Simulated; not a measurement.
# Single-point calculation, with input and output: W₄CS₈ (part 1 of 2)

W₄CS₈ (slab, 13 atoms in the cell), computed with DFT, PBE, dispersion d3bj, plane waves, PAW, PAW set soft_1, spin-polarised.

Figures and captions count atoms from 1; the log counts them from 0 in places.

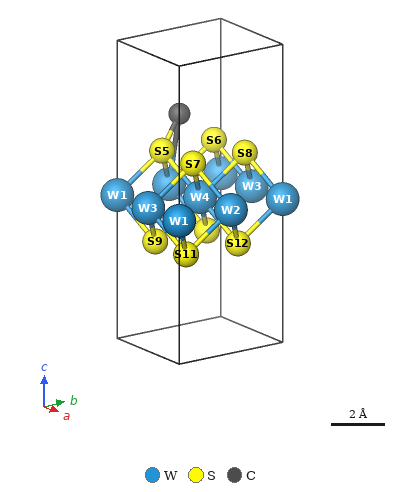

**Figure 1.** The structure (ball-and-stick view of the cell of the calculation, with the vacuum cut short, seen slightly off an axis; atoms are numbered from 1 in the order of the input). An atom can appear more than once, as a periodic image.

## Key numbers

| quantity | value |
| --- | --- |
| outcome | converged |
| electrons treated | 108 |
| free energy | −49015.6765 eV |
| Fermi energy | 0.487 eV |
| gap on the k-point mesh | none (metallic) |
| net moment of the cell | 0.20 μB |
| integrated absolute moment | 0.33 μB |
| largest force (length of the vector) | 1.653 eV/Å |
| hardware | 4 threads of Arm Neoverse V2, 24 GiB of memory available, shared host |
| wall time | 1.8 min (CPU time 7.1 min) |
| peak memory | 2.4 GiB |

Spin–orbit coupling is left out, which matters for W.

## Input file
```yaml
crystal:
  lattice:
    - [6.3373531497, -1.0e-10, 0.0]
    - [-3.1686765748, 5.4883088204, 0.0]
    - [0.0, 0.0, 18.685733486]
  atoms:
    - { symbol: W, position: [0.0, 0.0, 0.2993121328], spin: 2.0 }
    - { symbol: W, position: [0.0, 0.5, 0.2993121328], spin: 0.5 }
    - { symbol: W, position: [0.5, 0.0, 0.2993121328], spin: 2.0 }
    - { symbol: W, position: [0.5, 0.5, 0.2993121328], spin: 4.0 }
    - { symbol: S, position: [0.1666666667, 0.3333333333, 0.3845572073], spin: 1.0 }
    - { symbol: S, position: [0.1666666667, 0.8333333333, 0.3845572073], spin: -4.0 }
    - { symbol: S, position: [0.6666666667, 0.3333333333, 0.3845572073], spin: -4.0 }
    - { symbol: S, position: [0.6666666667, 0.8333333333, 0.3845572073], spin: -1.0 }
    - { symbol: S, position: [0.3333333333, 0.1666666667, 0.2140670583], spin: -1.0 }
    - { symbol: S, position: [0.3333333333, 0.6666666667, 0.2140670583], spin: -4.0 }
    - { symbol: S, position: [0.8333333333, 0.1666666667, 0.2140670583], spin: -0.5 }
    - { symbol: S, position: [0.8333333333, 0.6666666667, 0.2140670583], spin: -2.0 }
    - { symbol: C, position: [0.1666666667, 0.5, 0.4531185245], spin: -0.5 }
basis:
  ecutwfc: 420
kpoints:
  mp_grid: { grid: [6, 6, 1] }
hamiltonian:
  xc: pbe
  pseudopotentials: { kind: paw, paw: { folder: soft_1 } }
  dispersion: d3bj
scf:
  occupations: { method: gaussian, width: 0.1 }
output:
  forces: true
  eigenvalues: true
magnetization:
  spin_polarized: true
efield:
  axis: 3
  dipole_correction: true
  ramp_width: 0.04
```

Run as:
```bash
dft run input.yaml --threads 4 --pin off --max-ram 12288MiB --backend cpu --events-out ev --progress --plain --runs-dir out
```

## Log
```
Warning: where an SCF of this run starts from atoms to list the orders of its open shells, S (sites 5, 6, 9, from 0) starts with -2.00 μB on its 3p shell, in the place of the -4.00 μB that the deck gives it: its open shells can hold no more by Hund's first rule. To start from spheres of the given moment, type scf.initial_density.shell_occupations: []
Engine: dft, aarch64-unknown-linux-gnu
Pseudopotentials: kind: paw
Pseudopotential: W, paw, valence charge 14, recommended cutoff 420 eV (normal), [file]
Pseudopotential: S, paw, valence charge 6, recommended cutoff 420 eV (normal), [file]
Pseudopotential: C, paw, valence charge 4, recommended cutoff 420 eV (normal), [file]
Functional definition: PBE
  parameter kappa = 0.804
  parameter beta = 0.06672455060314922
  exchange = pbe_x(kappa = kappa, mu = beta*pi^2/3)
  correlation = pbe_c(beta = beta)
Crystal: 13 atoms, lattice volume = 649.915 Å³
Basis set: ecut = 420 eV, 12747 PW (Γ), exchange–correlation on 90×90×250 points (8 copies of the dense FFT grid, shifted against one another)
Bands: 81, of which v1, the nominal top of the filled ones, is band 54 counted from 1 (53 counted from 0)
Symmetry: 1 space group operations
k-points: 20 of 36 (time reversal used)
Non-local potential: W, projectors of the file, l = 0: 3, l = 1: 2, l = 2: 2, l = 3: 1
Non-local potential: S, projectors of the file, l = 0: 2, l = 1: 2, l = 2: 1
Non-local potential: C, projectors of the file, l = 0: 2, l = 1: 2, l = 2: 1
PAW form: soft (Blöchl's): semilocal exchange-correlation on the pseudo side does not see the compensation charge
PAW one-centre angular grid: W, 590 points (default); XC on 64 Gauss nodes
PAW one-centre angular grid: S, 110 points (default); XC on 64 Gauss nodes
PAW one-centre angular grid: C, 110 points (default); XC on 64 Gauss nodes
Initial density: superposition of atomic densities (neutral atoms: chi_scale 0, normalization atom)
Starting moments: Σ|m| = 26.5 μB on 13 of 13 sites
Initial wavefunctions: pseudopotential atomic-orbital guess
Functional: x = pbe(κ = 0.804, μ = 0.2195149727645171), c = pbe(β = 0.06672455060314922)
SCF iter   1: F=—  HF=-49013.141676 eV  |F-HF|=—  |Δ(HF+E_count)|=         —  Δρ=3.53e-2 (↑3.53e-2 ↓2.95e-2)  dr2=4.87e0  dr2_m=5.48e0  M=0.151 μB ∫|m|=1.981 μB  β_m=0.30  ethr=3.10e-3  p=-0.000 e·Å  D=-5.36e-7 V/Å  ΔV_dip=0.00 eV  dr2_dipole=2.82e-2  V_vac-E_F(+/−)=5.23/5.23 eV  ⟨swp⟩=10.5  Hψ=20506  notcnv=0  defer=140
Mixer restart at iter 1: flushing history
efield: sawtooth ramp at fractional position 0.8136 (placed from the atoms, in the widest stretch of the axis that holds none; the zero of the levels goes with the place), width 0.0400; the density the first Hamiltonian is built on has a dipole p = -0.000 e·Å; the dipole correction subtracts the counter field D = -5.36e-7 V/Å, which shifts the + side's vacuum level by +0.00 eV against the − side's; the planar-averaged density in the ramp window peaks in size at 5.3e-7 e/Å³
preconditioner: auto → LDOS  [metal: Δε(μ)=0.015 eV  Ē_g=10.097 eV  σ=0.100 eV  W_gap=0.08  n_scr=84 (ndim 8)  ℏωp=12.7 eV  f_vac=0.616  D(μ)=5.10/eV (n_scr^D=12)]
spin=Collinear: LDOS preconditioning applied to the charge; magnetization (m = ρ↑ − ρ↓) channel mixes plain (no charge-response kernel on spin).
SCF iter   2: F=—  HF=-49013.650831 eV  |F-HF|=—  |Δ(HF+E_count)|=   5.09e-1  Δρ=2.49e-2 (↑2.49e-2 ↓2.12e-2)  dr2=1.24e0  dr2_m=2.87e0  M=0.140 μB ∫|m|=1.651 μB  β_m=0.56  ethr=3.10e-3  p=-0.066 e·Å  D=-1.83e-2 V/Å  ΔV_dip=0.34 eV  dr2_dipole=1.22e-2  V_vac-E_F(+/−)=5.10/4.76 eV  ⟨swp⟩=2.3  Hψ=4879  notcnv=0  defer=769
density mixer auto → msr1: a metal under ldos (density of states about μ 0.90 of a free-electron gas's, 84 screened modes)
SCF iter   3: F=—  HF=-49015.605927 eV  |F-HF|=—  |Δ(HF+E_count)|=    1.96e0  Δρ=6.07e-3 (↑5.85e-3 ↓6.07e-3)  dr2=8.43e-2  dr2_m=1.88e-1  M=0.131 μB ∫|m|=0.640 μB  β_m=0.66  ethr=1.15e-3  p=-0.079 e·Å  D=-2.19e-2 V/Å  ΔV_dip=0.41 eV  dr2_dipole=6.54e-3  V_vac-E_F(+/−)=5.30/4.89 eV  ⟨swp⟩=3.5  Hψ=6545  notcnv=0  defer=769
SCF iter   4: F=—  HF=-49015.665829 eV  |F-HF|=—  |Δ(HF+E_count)|=   5.99e-2  Δρ=1.19e-3 (↑1.19e-3 ↓1.16e-3)  dr2=1.41e-2  dr2_m=5.89e-3  M=0.108 μB ∫|m|=0.258 μB  β_m=0.69  ethr=7.81e-5  p=-0.113 e·Å  D=-3.15e-2 V/Å  ΔV_dip=0.59 eV  dr2_dipole=1.50e-4  V_vac-E_F(+/−)=5.56/4.97 eV  ⟨swp⟩=3.5  Hψ=6899  notcnv=0  defer=742
SCF iter   5: F=—  HF=-49015.674955 eV  |F-HF|=—  |Δ(HF+E_count)|=   9.13e-3  Δρ=4.30e-4 (↑4.30e-4 ↓4.20e-4)  dr2=4.03e-3  dr2_m=6.07e-4  M=0.095 μB ∫|m|=0.178 μB  β_m=0.65  ethr=1.30e-5  p=-0.119 e·Å  D=-3.30e-2 V/Å  ΔV_dip=0.62 eV  dr2_dipole=5.42e-6  V_vac-E_F(+/−)=5.61/4.99 eV  ⟨swp⟩=2.8  Hψ=5977  notcnv=0  defer=742
SCF iter   6: F=—  HF=-49015.675640 eV  |F-HF|=—  |Δ(HF+E_count)|=   6.85e-4  Δρ=2.45e-4 (↑2.45e-4 ↓2.10e-4)  dr2=2.65e-4  dr2_m=2.49e-4  M=0.095 μB ∫|m|=0.164 μB  β_m=0.77  ethr=3.74e-6  p=-0.119 e·Å  D=-3.31e-2 V/Å  ΔV_dip=0.62 eV  dr2_dipole=1.63e-7  V_vac-E_F(+/−)=5.61/4.99 eV  ⟨swp⟩=2.5  Hψ=5343  notcnv=0  defer=742
SCF iter   7: F=—  HF=-49015.676021 eV  |F-HF|=—  |Δ(HF+E_count)|=   3.81e-4  Δρ=1.40e-4 (↑1.40e-4 ↓1.20e-4)  dr2=8.95e-5  dr2_m=9.09e-5  M=0.100 μB ∫|m|=0.161 μB  β_m=0.84  ethr=2.46e-7  p=-0.120 e·Å  D=-3.34e-2 V/Å  ΔV_dip=0.62 eV  dr2_dipole=4.93e-6  V_vac-E_F(+/−)=5.61/4.98 eV  ⟨swp⟩=3.2  Hψ=6513  notcnv=0  defer=742
SCF iter   8: F=—  HF=-49015.676097 eV  |F-HF|=—  |Δ(HF+E_count)|=   7.64e-5  Δρ=9.77e-5 (↑9.77e-5 ↓9.73e-5)  dr2=1.67e-5  dr2_m=5.50e-5  M=0.108 μB ∫|m|=0.168 μB  β_m=0.92  ethr=8.29e-8  p=-0.119 e·Å  D=-3.32e-2 V/Å  ΔV_dip=0.62 eV  dr2_dipole=1.03e-7  V_vac-E_F(+/−)=5.60/4.98 eV  ⟨swp⟩=3.3  Hψ=6631  notcnv=0  defer=742
SCF iter   9: F=—  HF=-49015.676167 eV  |F-HF|=—  |Δ(HF+E_count)|=   6.97e-5  Δρ=9.86e-5 (↑9.20e-5 ↓9.86e-5)  dr2=1.24e-5  dr2_m=5.29e-5  M=0.119 μB ∫|m|=0.185 μB  β_m=0.96  ethr=1.55e-8  p=-0.119 e·Å  D=-3.32e-2 V/Å  ΔV_dip=0.62 eV  dr2_dipole=1.22e-7  V_vac-E_F(+/−)=5.60/4.98 eV  ⟨swp⟩=3.0  Hψ=6687  notcnv=0  defer=742
SCF iter  10: F=—  HF=-49015.676231 eV  |F-HF|=—  |Δ(HF+E_count)|=   6.44e-5  Δρ=9.53e-5 (↑9.35e-5 ↓9.53e-5)  dr2=4.06e-6  dr2_m=5.26e-5  M=0.130 μB ∫|m|=0.202 μB  β_m=0.98  ethr=1.15e-8  p=-0.119 e·Å  D=-3.32e-2 V/Å  ΔV_dip=0.62 eV  dr2_dipole=1.73e-7  V_vac-E_F(+/−)=5.60/4.98 eV  ⟨swp⟩=3.0  Hψ=6297  notcnv=0  defer=742
SCF iter  11: F=—  HF=-49015.676295 eV  |F-HF|=—  |Δ(HF+E_count)|=   6.34e-5  Δρ=9.22e-5 (↑9.22e-5 ↓8.88e-5)  dr2=2.64e-6  dr2_m=4.85e-5  M=0.141 μB ∫|m|=0.221 μB  β_m=0.99  ethr=3.76e-9  p=-0.119 e·Å  D=-3.32e-2 V/Å  ΔV_dip=0.62 eV  dr2_dipole=1.14e-7  V_vac-E_F(+/−)=5.60/4.98 eV  ⟨swp⟩=3.9  Hψ=6833  notcnv=0  defer=742
SCF iter  12: F=—  HF=-49015.676401 eV  |F-HF|=—  |Δ(HF+E_count)|=   1.06e-4  Δρ=7.55e-5 (↑7.55e-5 ↓7.41e-5)  dr2=1.85e-6  dr2_m=3.31e-5  M=0.160 μB ∫|m|=0.255 μB  β_m=0.09  ethr=2.44e-9  p=-0.119 e·Å  D=-3.31e-2 V/Å  ΔV_dip=0.62 eV  dr2_dipole=8.82e-9  V_vac-E_F(+/−)=5.60/4.98 eV  ⟨swp⟩=4.7  Hψ=8498  notcnv=0  defer=742
SCF iter  13: F=—  HF=-49015.676432 eV  |F-HF|=—  |Δ(HF+E_count)|=   3.11e-5  Δρ=6.72e-5 (↑6.72e-5 ↓6.67e-5)  dr2=4.12e-6  dr2_m=2.55e-5  M=0.168 μB ∫|m|=0.272 μB  β_m=0.13  ethr=1.72e-9  p=-0.119 e·Å  D=-3.31e-2 V/Å  ΔV_dip=0.62 eV  dr2_dipole=7.11e-10  V_vac-E_F(+/−)=5.60/4.98 eV  ⟨swp⟩=4.0  Hψ=8119  notcnv=0  defer=742
SCF iter  14: F=—  HF=-49015.676515 eV  |F-HF|=—  |Δ(HF+E_count)|=   8.32e-5  Δρ=2.26e-5 (↑2.10e-5 ↓2.26e-5)  dr2=4.91e-6  dr2_m=1.87e-6  M=0.194 μB ∫|m|=0.322 μB  β_m=0.48  ethr=1.72e-9  p=-0.119 e·Å  D=-3.30e-2 V/Å  ΔV_dip=0.62 eV  dr2_dipole=5.77e-9  V_vac-E_F(+/−)=5.59/4.98 eV  ⟨swp⟩=5.0  Hψ=9708  notcnv=0  defer=742
SCF iter  15: F=—  HF=-49015.676520 eV  |F-HF|=—  |Δ(HF+E_count)|=   4.82e-6  Δρ=1.30e-5 (↑1.19e-5 ↓1.30e-5)  dr2=7.07e-7  dr2_m=7.27e-7  M=0.198 μB ∫|m|=0.329 μB  β_m=0.71  ethr=1.72e-9  p=-0.119 e·Å  D=-3.31e-2 V/Å  ΔV_dip=0.62 eV  dr2_dipole=2.70e-8  V_vac-E_F(+/−)=5.59/4.98 eV  ⟨swp⟩=3.6  Hψ=6779  notcnv=0  defer=742
SCF iter  16: F=—  HF=-49015.676520 eV  |F-HF|=—  |Δ(HF+E_count)|=   3.12e-8  Δρ=9.89e-6 (↑9.53e-6 ↓9.89e-6)  dr2=2.23e-7  dr2_m=5.37e-7  M=0.195 μB ∫|m|=0.323 μB  β_m=0.73  ethr=6.54e-10  p=-0.119 e·Å  D=-3.31e-2 V/Å  ΔV_dip=0.62 eV  dr2_dipole=6.42e-12  V_vac-E_F(+/−)=5.60/4.98 eV  ⟨swp⟩=4.0  Hψ=6678  notcnv=0  defer=742
SCF iter  17: F=—  HF=-49015.676521 eV  |F-HF|=—  |Δ(HF+E_count)|=   1.22e-6  Δρ=4.68e-6 (↑4.68e-6 ↓4.41e-6)  dr2=5.22e-8  dr2_m=1.18e-7  M=0.199 μB ∫|m|=0.332 μB  β_m=0.71  ethr=2.07e-10  p=-0.119 e·Å  D=-3.31e-2 V/Å  ΔV_dip=0.62 eV  dr2_dipole=1.67e-9  V_vac-E_F(+/−)=5.59/4.98 eV  ⟨swp⟩=4.7  Hψ=8497  notcnv=0  defer=742
SCF iter  18: F=—  HF=-49015.676521 eV  |F-HF|=—  |Δ(HF+E_count)|=   1.78e-7  Δρ=1.30e-6 (↑1.30e-6 ↓1.18e-6)  dr2=2.09e-9  dr2_m=8.84e-9  M=0.198 μB ∫|m|=0.329 μB  β_m=0.85  ethr=4.83e-11  p=-0.119 e·Å  D=-3.31e-2 V/Å  ΔV_dip=0.62 eV  dr2_dipole=8.13e-11  V_vac-E_F(+/−)=5.59/4.98 eV  ⟨swp⟩=4.0  Hψ=7556  notcnv=0  defer=742
SCF iter  19: F=—  HF=-49015.676521 eV  |F-HF|=—  |Δ(HF+E_count)|=   1.96e-8  Δρ=6.21e-7 (↑6.21e-7 ↓5.63e-7)  dr2=4.18e-9  dr2_m=1.68e-9  M=0.198 μB ∫|m|=0.329 μB  β_m=0.79  ethr=1.94e-12  p=-0.119 e·Å  D=-3.31e-2 V/Å  ΔV_dip=0.62 eV  dr2_dipole=2.22e-11  V_vac-E_F(+/−)=5.59/4.98 eV  ⟨swp⟩=3.7  Hψ=7001  notcnv=0  defer=742
SCF iter  20: F=—  HF=-49015.676521 eV  |F-HF|=—  |Δ(HF+E_count)|=   3.17e-9  Δρ=2.16e-7 (↑2.15e-7 ↓2.16e-7)  dr2=2.83e-10  dr2_m=2.47e-10  M=0.198 μB ∫|m|=0.329 μB  β_m=0.82  ethr=1.94e-12  p=-0.119 e·Å  D=-3.31e-2 V/Å  ΔV_dip=0.62 eV  dr2_dipole=3.38e-14  V_vac-E_F(+/−)=5.59/4.98 eV  ⟨swp⟩=3.3  Hψ=6619  notcnv=0  defer=742
SCF iter  21: F=-49015.676521 eV  HF=-49015.676521 eV  |F-HF|=4.37e-11  |Δ(HF+E_count)|=  6.91e-10  Δρ=8.05e-8 (↑7.74e-8 ↓8.05e-8)  dr2=1.86e-10  dr2_m=1.86e-11  M=0.198 μB ∫|m|=0.329 μB  ethr=1.00e-12  p=-0.119 e·Å  D=-3.31e-2 V/Å  ΔV_dip=0.62 eV  dr2_dipole=1.11e-14  V_vac-E_F(+/−)=5.59/4.98 eV  ⟨swp⟩=16.7  Hψ=20237  notcnv=0
SCF 1 converged in 21 iterations: F = -49015.676521 eV  dr2 = 1.86e-10
  greatest PAW one-centre occupation: 0.999 electrons in one spin orbital (limit 2), on the W atom at site 2 (counted from 0), in its partial waves of l = 0
```
